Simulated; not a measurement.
**1T-SnS2 monolayer in a perpendicular field**

What dipole does a perpendicular field induce in the 1T-SnS2 monolayer, and does the gap follow? A positive field points along +c.

Calculated with an electronic-structure code; plane-wave DFT, PBE-D3(BJ), built-in PAW (set soft_1); PAW set soft_1.

## 1. The starting structure

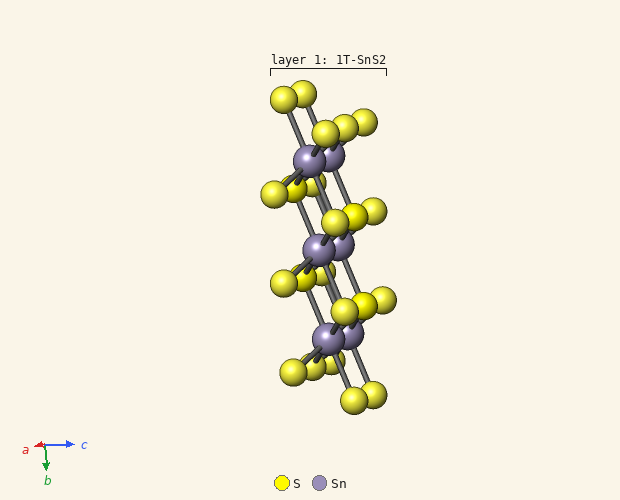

The starting structure, seen from the side, with the c axis across the page (sulfur yellow, tin purple). 1×2×1 cells are drawn. Some periodic images of atoms are drawn too.

The cell holds 3 atoms: 2 S and 1 Sn. Its edges and angles: a = 3.700 Å, b = 3.700 Å, c = 34.615 Å, α = 90.0°, β = 90.0°, γ = 120.0°. Vacuum lies along c.

## 2. Relaxing the slab

The starting cell is a guess, so the in-plane lattice and the atoms are relaxed first, with the slab cut off from its images along the normal.

Input file input.yaml:

```yaml
crystal:
  lattice:
    - [3.7, 0.0, 0.0]
    - [-1.85, 3.204293994, 0.0]
    - [0.0, 0.0, 34.6151668408]
  atoms:
    - { symbol: S, position: [0.6666666667, 0.3333333333, 0.4737807585] }
    - { symbol: Sn, position: [0.0, 0.0, 0.5] }
    - { symbol: S, position: [0.3333333333, 0.6666666667, 0.5262192415] }
  periodic: [true, true, false]
kpoints:
  mp_grid: { grid: [12, 12, 1] }
hamiltonian:
  xc: pbe
  dispersion: d3bj
  pseudopotentials: { kind: paw, paw: { folder: soft_1 } }
scf:
  occupations: { method: fermi_dirac, width: 0.05 }
  convergence: { dr2_threshold: 1.0e-09 }
relax:
  f_tol: 0.004
  max_steps: 90
  cell: {}
output:
  write_potential: true
  write_density: true
  volumetric_format: npy
```

Launch:

```bash
$ dft run input.yaml --threads 2 --pin off --max-ram 3072MiB --backend cpu --events-out ev --progress --plain --runs-dir out
```

Numbers of over 12 decimals in the logs are rounded to 6 here.

What it wrote:

```text
Warning: relax.cell: scf.convergence.dr2_threshold = 1e-9 eV is looser than the 2.1490253459e-10 eV advised for a relaxation that steers and ends on the stress (1e-10 eV for each atom of the cell: 3, times the square of relax.cell.stress_2d_tol = 0.05 N/m over 11.8 Å (the atoms' height at the walk's start and 5 Å past either face), 4.232e-2 GPa, over a crystal's default 0.05). What an SCF threshold leaves in a stress goes as its square root, and in the free energy as the threshold itself, and one threshold admits the most on a small cell: [figures from the program's tests cut] Set scf.convergence.dr2_threshold to 2.1490253459e-10 eV or tighter. [rest of the remark cut]
Engine: dft, aarch64-unknown-linux-gnu
Pseudopotentials: kind: paw
Pseudopotential: S, paw, valence charge 6, recommended cutoff 420 eV (normal), soft_1/S.paw
Pseudopotential: Sn, paw, valence charge 14, recommended cutoff 420 eV (normal), soft_1/Sn.paw
Functional definition: PBE
  parameter kappa = 0.804
  parameter beta = 0.066725
  exchange = pbe_x(kappa = kappa, mu = beta*pi^2/3)
  correlation = pbe_c(beta = beta)
Crystal: 3 atoms, lattice volume = 410.394 Å³
Basis set: ecut = 420 eV, 8011 PW (Γ), exchange–correlation on 50×50×480 points (8 copies of the dense FFT grid, shifted against one another)
Bands: 17, of which v1, the nominal top of the filled ones, is band 13 counted from 1 (12 counted from 0)
Symmetry: 12 space group operations
Space group: P-3m1 (ITA 164), of the structure as read, at distance tolerance 7.4e-5 Å
k-points: 19 of 144
Non-local potential: S, projectors of the file, l = 0: 2, l = 1: 2, l = 2: 1
Non-local potential: Sn, projectors of the file, l = 0: 2, l = 1: 2, l = 2: 2, l = 3: 1
PAW form: soft (Blöchl's): semilocal exchange-correlation on the pseudo side does not see the compensation charge
PAW one-centre angular grid: S, 110 points (default); XC on 64 Gauss nodes
PAW one-centre angular grid: Sn, 590 points (default); XC on 64 Gauss nodes
Initial density: superposition of atomic densities (neutral atoms: chi_scale 0, normalization atom)
Initial wavefunctions: pseudopotential atomic-orbital guess
Functional: x = pbe(κ = 0.804, μ = 0.219515), c = pbe(β = 0.066725)
SCF iter   1: F=—  HF=-7827.515967 eV  |F-HF|=—  |Δ(HF+E_count)|=         —  Δρ=2.14e-2  dr2=2.53e0  ethr=3.10e-3  ⟨swp⟩=20.4  Hψ=4170  notcnv=0
preconditioner: auto → Resta (q_TF=auto, 1.723 Å⁻¹)  ε∞=1.3  [insulator: Δε(μ)=2.434 eV  Ē_g=16.823 eV  σ=0.050 eV  W_gap=1.00  n_scr=18 (ndim 8)  ℏωp=9.3 eV  f_vac=0.821  D(μ)=0.00/eV (n_scr^D=0)  ε∞_Penn≈1.3  vacuum switching on, ρ_ref=2.1e-2 e/Å³]
SCF iter   2: F=—  HF=-7826.689529 eV  |F-HF|=—  |Δ(HF+E_count)|=   8.26e-1  Δρ=7.41e-3  dr2=1.11e-1  ethr=3.10e-3  ⟨swp⟩=5.1  Hψ=1135  notcnv=0
SCF iter   3: F=—  HF=-7826.685871 eV  |F-HF|=—  |Δ(HF+E_count)|=   3.66e-3  Δρ=3.11e-3  dr2=2.06e-2  ethr=4.27e-4  ⟨swp⟩=3.6  Hψ=658  notcnv=0
SCF iter   4: F=—  HF=-7826.687657 eV  |F-HF|=—  |Δ(HF+E_count)|=   1.79e-3  Δρ=2.03e-4  dr2=1.36e-4  ethr=7.93e-5  ⟨swp⟩=2.7  Hψ=578  notcnv=0
SCF iter   5: F=—  HF=-7826.687659 eV  |F-HF|=—  |Δ(HF+E_count)|=   1.29e-6  Δρ=7.27e-5  dr2=3.53e-5  ethr=5.23e-7  ⟨swp⟩=4.6  Hψ=986  notcnv=0
SCF iter   6: F=—  HF=-7826.687642 eV  |F-HF|=—  |Δ(HF+E_count)|=   1.63e-5  Δρ=2.68e-5  dr2=1.76e-6  ethr=1.36e-7  ⟨swp⟩=3.6  Hψ=679  notcnv=0
SCF iter   7: F=—  HF=-7826.687668 eV  |F-HF|=—  |Δ(HF+E_count)|=   2.59e-5  Δρ=4.97e-6  dr2=6.46e-8  ethr=6.76e-9  ⟨swp⟩=3.4  Hψ=690  notcnv=0
SCF iter   8: F=—  HF=-7826.687668 eV  |F-HF|=—  |Δ(HF+E_count)|=   8.87e-8  Δρ=7.57e-7  dr2=1.25e-9  ethr=2.48e-10  ⟨swp⟩=3.4  Hψ=766  notcnv=0
SCF iter   9: F=-7826.687668 eV  HF=-7826.687668 eV  |F-HF|=4.69e-10  |Δ(HF+E_count)|=   2.27e-9  Δρ=1.24e-7  dr2=3.96e-11  ethr=3.85e-12  ⟨swp⟩=14.1  Hψ=2953  notcnv=0
SCF 1 converged in 9 iterations: F = -7826.687668 eV  dr2 = 3.96e-11
  greatest PAW one-centre occupation: 0.994 electrons in one spin orbital (limit 2), on the Sn atom at site 1 (counted from 0), in its partial waves of l = 2
relax step   1: F+E_penalty+E_count = -7826.68766837 eV  Δ(F+E_penalty+E_count) = +0.000e0 eV  max|allowed force component| = 6.157e0 eV/Å  Δτ_max = 0.0000 Å  P = +24.780 N/m  Ω = 410.394 Å³  fix = [c, alpha, beta]  reactions: c +0.000 N/m  (9 SCF iters, accepted)
Crystal: 3 atoms, lattice volume = 419.089 Å³
Basis set: ecut = 420 eV, 8251 PW (Γ), exchange–correlation on 50×50×480 points (8 copies of the dense FFT grid, shifted against one another)
Initial density: handed on by an earlier stage of this run
Initial wavefunctions: those handed on with the density
iter 1 solved again at ethr=6.37e-4 eV; its pass at ethr=3.10e-3 eV (dr2=1.66e-1 eV) is discarded
SCF iter   1: F=—  HF=-7828.911700 eV  |F-HF|=—  |Δ(HF+E_count)|=         —  Δρ=4.99e-3  dr2=1.66e-1  ethr=6.37e-4  ⟨swp⟩=2.1  Hψ=3379  notcnv=0
preconditioner: auto → Resta (q_TF=auto, 1.717 Å⁻¹)  ε∞=1.3  [insulator: Δε(μ)=1.909 eV  Ē_g=16.540 eV  σ=0.050 eV  W_gap=1.00  n_scr=18 (ndim 8)  ℏωp=9.2 eV  f_vac=0.818  D(μ)=0.00/eV (n_scr^D=0)  ε∞_Penn≈1.3  vacuum switching on, ρ_ref=2.0e-2 e/Å³]
SCF iter   2: F=—  HF=-7828.873452 eV  |F-HF|=—  |Δ(HF+E_count)|=   3.82e-2  Δρ=2.16e-3  dr2=1.20e-2  ethr=6.37e-4  ⟨swp⟩=4.5  Hψ=745  notcnv=0
SCF iter   3: F=—  HF=-7828.872733 eV  |F-HF|=—  |Δ(HF+E_count)|=   7.19e-4  Δρ=1.19e-3  dr2=2.34e-3  ethr=4.60e-5  ⟨swp⟩=3.1  Hψ=652  notcnv=0
SCF iter   4: F=—  HF=-7828.873015 eV  |F-HF|=—  |Δ(HF+E_count)|=   2.82e-4  Δρ=2.35e-4  dr2=2.24e-4  ethr=9.00e-6  ⟨swp⟩=2.7  Hψ=526  notcnv=0
SCF iter   5: F=—  HF=-7828.872978 eV  |F-HF|=—  |Δ(HF+E_count)|=   3.69e-5  Δρ=6.64e-5  dr2=2.14e-5  ethr=8.60e-7  ⟨swp⟩=3.5  Hψ=692  notcnv=0
SCF iter   6: F=—  HF=-7828.872948 eV  |F-HF|=—  |Δ(HF+E_count)|=   3.03e-5  Δρ=2.09e-5  dr2=2.75e-6  ethr=8.22e-8  ⟨swp⟩=3.8  Hψ=810  notcnv=0
SCF iter   7: F=—  HF=-7828.872970 eV  |F-HF|=—  |Δ(HF+E_count)|=   2.19e-5  Δρ=7.47e-6  dr2=3.50e-7  ethr=1.06e-8  ⟨swp⟩=3.3  Hψ=748  notcnv=0
SCF iter   8: F=—  HF=-7828.872970 eV  |F-HF|=—  |Δ(HF+E_count)|=   1.05e-7  Δρ=1.29e-6  dr2=6.26e-9  ethr=1.35e-9  ⟨swp⟩=3.2  Hψ=568  notcnv=0
SCF iter   9: F=-7828.872970 eV  HF=-7828.872970 eV  |F-HF|=1.86e-10  |Δ(HF+E_count)|=  7.40e-10  Δρ=2.86e-7  dr2=3.69e-10  ethr=3.85e-12  ⟨swp⟩=14.2  Hψ=3068  notcnv=0
SCF 2 converged in 9 iterations: F = -7828.872970 eV  dr2 = 3.69e-10
[...]
SCF iter   7: F=—  HF=-7829.942034 eV  |F-HF|=—  |Δ(HF+E_count)|=   2.21e-5  Δρ=2.02e-6  dr2=1.11e-8  ethr=1.04e-9  ⟨swp⟩=2.6  Hψ=647  notcnv=0
SCF iter   8: F=—  HF=-7829.942034 eV  |F-HF|=—  |Δ(HF+E_count)|=   2.80e-9  Δρ=5.17e-7  dr2=1.20e-9  ethr=3.85e-12  ⟨swp⟩=14.6  Hψ=3009  notcnv=0
SCF iter   9: F=-7829.942034 eV  HF=-7829.942034 eV  |F-HF|=8.19e-12  |Δ(HF+E_count)|=  6.09e-11  Δρ=1.29e-7  dr2=7.31e-11  ethr=3.85e-12  ⟨swp⟩=10.9  Hψ=2284  notcnv=0
SCF 3 converged in 9 iterations: F = -7829.942034 eV  dr2 = 7.31e-11
  greatest PAW one-centre occupation: 0.993 electrons in one spin orbital (limit 2), on the Sn atom at site 1 (counted from 0), in its partial waves of l = 2
relax step   3: F+E_penalty+E_count = -7829.94203390 eV  Δ(F+E_penalty+E_count) = -1.069e0 eV  max|allowed force component| = 1.728e0 eV/Å  Δτ_max = 0.1946 Å  P = +2.323 N/m  Ω = 418.496 Å³  energy of the carried Pulay correction = -1.618e-4 eV  fix = [c, alpha, beta]  reactions: c +0.000 N/m  (9 SCF iters, accepted)
[...]
relax step   4: F+E_penalty+E_count = -7830.24006722 eV  Δ(F+E_penalty+E_count) = -2.980e-1 eV  max|allowed force component| = 1.658e-1 eV/Å  Δτ_max = 0.1977 Å  P = -0.730 N/m  Ω = 406.665 Å³  energy of the carried Pulay correction = +7.554e-5 eV  fix = [c, alpha, beta]  reactions: c -0.000 N/m  (8 SCF iters, accepted)
[...]
relax step   5: F+E_penalty+E_count = -7830.24364339 eV  Δ(F+E_penalty+E_count) = -3.576e-3 eV  max|allowed force component| = 2.621e-2 eV/Å  Δτ_max = 0.0111 Å  P = -0.337 N/m  Ω = 405.200 Å³  energy of the carried Pulay correction = +1.054e-4 eV  fix = [c, alpha, beta]  reactions: c -0.000 N/m  (7 SCF iters, accepted)
[...]
relax step   6: F+E_penalty+E_count = -7830.24440676 eV  Δ(F+E_penalty+E_count) = -7.634e-4 eV  max|allowed force component| = 8.264e-3 eV/Å  Δτ_max = 0.0000 Å  P = -0.050 N/m  Ω = 403.138 Å³  energy of the carried Pulay correction = +1.476e-4 eV  fix = [c, alpha, beta]  reactions: c -0.000 N/m  (6 SCF iters, accepted)
[...]
relax step   7: F+E_penalty+E_count = -7830.24445740 eV  Δ(F+E_penalty+E_count) = -5.064e-5 eV  max|allowed force component| = 1.348e-3 eV/Å  Δτ_max = 0.0018 Å  P = -0.004 N/m  Ω = 402.581 Å³  energy of the carried Pulay correction = +1.591e-4 eV  fix = [c, alpha, beta]  reactions: c -0.000 N/m  (5 SCF iters, accepted)
Initial wavefunctions: pseudopotential atomic-orbital guess (no wavefunctions were taken with the density)
iter 1 solved again at ethr=5.00e-6 eV; its pass at ethr=3.10e-3 eV (dr2=1.30e-3 eV) is discarded
SCF iter   1: F=—  HF=-7830.244344 eV  |F-HF|=—  |Δ(HF+E_count)|=         —  Δρ=6.11e-6  dr2=1.44e-7  ethr=5.00e-6  ⟨swp⟩=4.6  Hψ=4717  notcnv=0
eigensolver tolerance schedule: the retry pair's looser diagonalisation over-reported the residual by 9057.50 of it (diagonalisation noise at an unbounded share of the residual, at the tolerance the schedule requests for it); recorded, not acted on — ethr = c·dr2/N_el stays at c = 1.0e-1
preconditioner: auto → Resta (q_TF=auto, 1.728 Å⁻¹)  ε∞=1.3  [insulator: Δε(μ)=1.574 eV  Ē_g=15.963 eV  σ=0.050 eV  W_gap=1.00  n_scr=18 (ndim 8)  ℏωp=9.4 eV  f_vac=0.800  D(μ)=0.00/eV (n_scr^D=0)  ε∞_Penn≈1.3  vacuum switching on, ρ_ref=1.8e-2 e/Å³]
SCF iter   2: F=—  HF=-7830.244360 eV  |F-HF|=—  |Δ(HF+E_count)|=   1.56e-5  Δρ=4.83e-6  dr2=2.20e-7  ethr=5.52e-10  ⟨swp⟩=6.0  Hψ=1278  notcnv=0
SCF iter   3: F=—  HF=-7830.244360 eV  |F-HF|=—  |Δ(HF+E_count)|=   4.83e-8  Δρ=2.67e-6  dr2=2.74e-8  ethr=5.52e-10  ⟨swp⟩=2.1  Hψ=413  notcnv=0
SCF iter   4: F=—  HF=-7830.244360 eV  |F-HF|=—  |Δ(HF+E_count)|=   2.11e-9  Δρ=8.26e-7  dr2=2.58e-9  ethr=1.05e-10  ⟨swp⟩=3.7  Hψ=719  notcnv=0
SCF iter   5: F=—  HF=-7830.244360 eV  |F-HF|=—  |Δ(HF+E_count)|=  1.56e-10  Δρ=4.40e-7  dr2=1.48e-9  ethr=3.85e-12  ⟨swp⟩=18.1  Hψ=3174  notcnv=0
SCF iter   6: F=-7830.244360 eV  HF=-7830.244360 eV  |F-HF|=2.00e-11  |Δ(HF+E_count)|=  6.64e-11  Δρ=7.44e-8  dr2=2.81e-11  ethr=3.85e-12  ⟨swp⟩=10.4  Hψ=2127  notcnv=0
SCF 8 converged in 6 iterations: F = -7830.244360 eV  dr2 = 2.81e-11
relax step   8: F+E_penalty+E_count = -7830.24435966 eV  Δ(F+E_penalty+E_count) = +9.773e-5 eV  max|allowed force component| = 1.332e-3 eV/Å  Δτ_max = 0.0000 Å  P = -0.008 N/m  Ω = 402.581 Å³  fix = [c, alpha, beta]  reactions: c -0.000 N/m  stress off target by 8.47e-3 N/m on what of the cell is left free  SCF on the basis re-selected at this cell (its energy is not comparable with the rows above)  (6 SCF iters)
basis re-selected at this cell: Δ(F+E_penalty+E_count) = +9.773e-5 eV, ΔP = -0.004 N/m vs the last step (what re-selecting the basis moved, of the pressure what is left beyond the Pulay correction that the steps carried, after the strain that the cell walked since its last selection, with what the two solves' SCF thresholds leave and, on support functions, any second-order correction that the steps lacked; it is no m [...]
WARN: The output density's exchange-correlation potential varies sharply where the density is thin. Do not read a vacuum level from v_tot or v_xc, or from such a field of the output density. On a cell that repeats whose density bears no net charge and no dipole along the vacuum's axis use v_es (v_loc + v_h of the components); under efield.dipole_correction with no amplitude use v_es + v_field, which holds any externa [...]
SCF converged after 6 iterations
Free energy (F): -7830.244360 eV
Harris-Foulkes:  -7830.244360 eV  (|F-HF|=2.00e-11)
Internal energy: -7830.244360 eV  (E = F + TS)
E sigma→0 (E₀):  -7830.244360 eV
Entropy (-TS):   -0.000000 eV (-0.000 meV/atom)
Fermi energy:    -5.949063 eV
--- Per-component energies (eV) ---
  E_band       = -458.800082
  E_kinetic    = 378.580224
  E_local      = -39940.484176  (includes V_loc(G=0)·N_el)
  E_nonlocal   = 214.320165
  E_hartree    = 19739.520291
  E_xc         = -302.100846
  E_vxc        = -243.757558  (∫ρ·V_xc dr)
  E_paw        = -5589.118939  (= ΣΔE_a)
  E_vpaw       = -346.499918  (= ΣTr[D̂ρ^β])
  E_aug_tail   = 0.000294  (compensation charges beyond the density's cutoff)
  E_ewald      = 17669.734270
  E_disp       = -0.695643  (pairwise vdW)
  E_smearing   = -0.000000  (= −TS)
  E_closure    = -0.000000  (closes the sum)
  Σ components = -7830.244360   (vs F -7830.244360, Δ=0.00e0)
--- Forces (eV/Å), atoms counted from 1 ---
  atom   1  S     -0.00000000    -0.00000000     0.00133224
  atom   2  Sn     0.00000000     0.00000000     0.00000000
  atom   3  S     -0.00000000     0.00000000    -0.00133224
  max |Σ_I F_I| component: 3.70e-17 eV/Å
--- 2D stress c σ (N/m, compression-positive) ---
       -0.008471       0.000000      -0.000000
       -0.000000      -0.008471      -0.000000
       -0.000000      -0.000000      -0.000000
  P = ½ c Tr σ = -0.0085 N/m
--- Band table (eV; the first three rows and the last of 19) ---
  k-point 0: bands = [... 9 lower, -7.2316, -7.2316, -6.8547, -6.8547, -4.3349, -2.9039, -1.3004, -1.3004]
  k-point 1: bands = [... 9 lower, -7.5851, -7.4578, -7.1508, -6.7863, -4.0373, -2.5041, -1.4518, -1.1298]
  k-point 2: bands = [... 9 lower, -7.8769, -7.8329, -7.4973, -6.7693, -3.8158, -2.0694, -1.1061, -0.7267]
  k-point 18: bands = [... 9 lower, -10.2977, -9.8904, -7.4172, -7.4172, -4.1081, -0.6446, -0.6446, 0.7798]
  the weakly bound empty levels are not read free of the cell's end (no_gap_told)
--- Relaxed structure (7 steps of the walk, 7 accepted, 1 SCFs on fresh bases) ---
  F+E_penalty+E_count = -7830.24435966 eV   max|allowed force component| = 1.332e-3 eV/Å   (the final SCF, on the basis selected at the relaxed cell)
  cell:  # Å, volume = 402.5815 Å³
    - [3.664615, 0.0, 0]
    - [-1.832308, 3.173650, 0]
    - [0, 0, 34.6151668408]
  atoms:
    - { symbol: S, position: [0.666667, 0.333333, 0.457122] }
    - { symbol: Sn, position: [0, 0, 0.5] }
    - { symbol: S, position: [0.333333, 0.666667, 0.542878] }
```

It took 30 s on 2 threads of Arm Neoverse V2, shared host; peak memory 0.59 GiB.

The steps of the relaxation:

```
step  energy less that of the first step (eV)  largest force component (eV/Å)  volume (Å³)
   1                                   0.0000                          6.1571       410.39
   2                                  -2.1853                          3.7675       419.09
   3                                  -3.2544                          1.7282       418.50
   4                                  -3.5524                          0.1658       406.67
   5                                  -3.5560                          0.0262       405.20
   6                                  -3.5567                          0.0083       403.14
   7                                  -3.5568                          0.0013       402.58
  8*                                  -3.5567                          0.0013       402.58
```

Relaxation steps marked * repeat the geometry before them on a plane-wave basis chosen anew for their cell, so energy and pressure can jump there.

The run keeps the 12 symmetry operations that it works with, so distortions that break them were not tested.

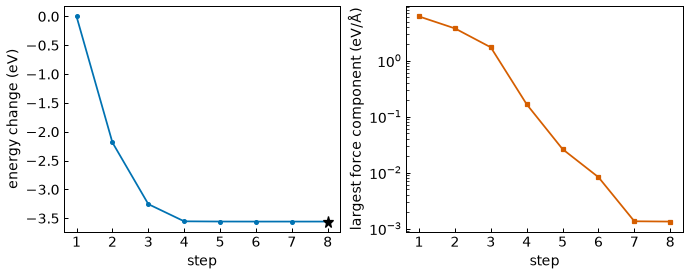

Energy and largest force along the relaxation. Stars mark steps on a basis chosen anew.

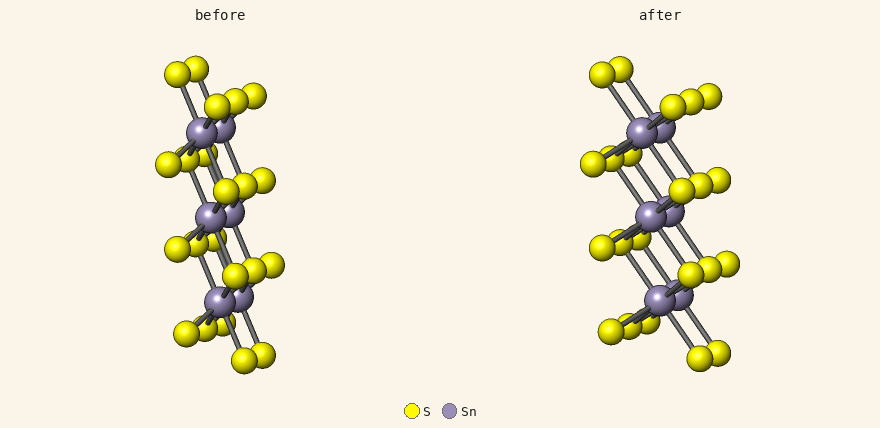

The structure before and after the relaxation, drawn at the same scale.

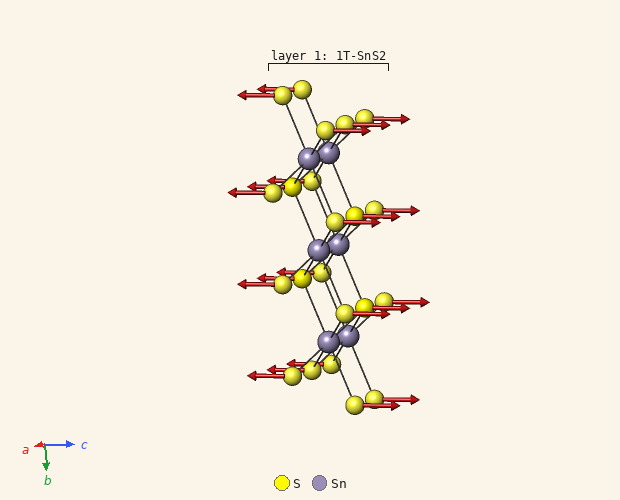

Displacements in the relaxation, exaggerated, measured against the changing cell; the longest in the cell stands for 0.58 Å. 1×2×1 cells are drawn. Some periodic images of atoms are drawn too.

| cell as run | before | after | change |
| --- | --- | --- | --- |
| a (Å) | 3.700 | 3.665 | -1.0 % |
| b (Å) | 3.700 | 3.665 | -1.0 % |

The atoms that moved most (Å, along periodic axes as changes of fractional coordinates times the final cell, across vacuum about the mean position):

| atom | dx | dy | dz | length |
| --- | --- | --- | --- | --- |
| S1 | 0.000 | 0.000 | -0.577 | 0.577 |
| S3 | 0.000 | 0.000 | 0.577 | 0.577 |

Final coordinates:

```cif
data_structure
_symmetry_space_group_name_H-M 'P 1'
_symmetry_Int_Tables_number 1
_cell_length_a 3.6646
_cell_length_b 3.6646
_cell_length_c 34.6152
_cell_angle_alpha 90.000
_cell_angle_beta 90.000
_cell_angle_gamma 120.000
_cell_volume 402.58
loop_
_atom_site_label
_atom_site_type_symbol
_atom_site_fract_x
_atom_site_fract_y
_atom_site_fract_z
_atom_site_occupancy
S1 S 0.66667 0.33333 0.45712 1
Sn2 Sn 0.00000 0.00000 0.50000 1
S3 S 0.33333 0.66667 0.54288 1
```

The lattice constant a goes from 3.700 to 3.665 Å.

[end of part 1 of 2]

[Logs are printed without paths, hosts, clocks, repeated set-up lines and the standing remarks that a program may print on its own settings, such as how far it seeks lower states.]

[Hosts, paths, dates, database ids (printed as entryN), source tags and the programs' standing remarks are cut or masked in the printed files.]

[Maps of the electrostatic potential energy from the program leave out the sawtooth potential of an applied field or a dipole correction, so their vacuum need not be flat; planar profiles and work functions include it.]
